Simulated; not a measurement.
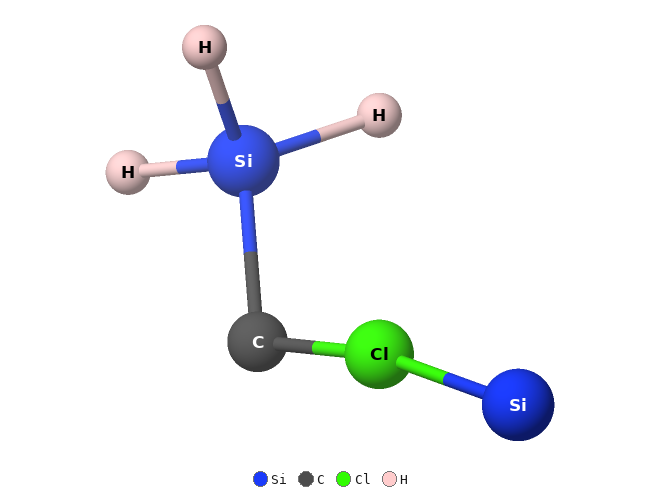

The computed structure is the end point of a PBE0-D4/def2-TZVP optimisation. No frequency run is at hand to confirm it as a minimum. Level of theory: RKS r2SCAN-D4/def2-TZVPP.

What does the calculation give?

The species is CH3ClSi2.
- dispersion correction: −4.4 kJ/mol

The r2SCAN-D4/def2-TZVPP run behind this (7 atoms in its input) needed 4.8 s on 2 threads of Intel Xeon 6975P-C. The host was shared, and the program was a development build.
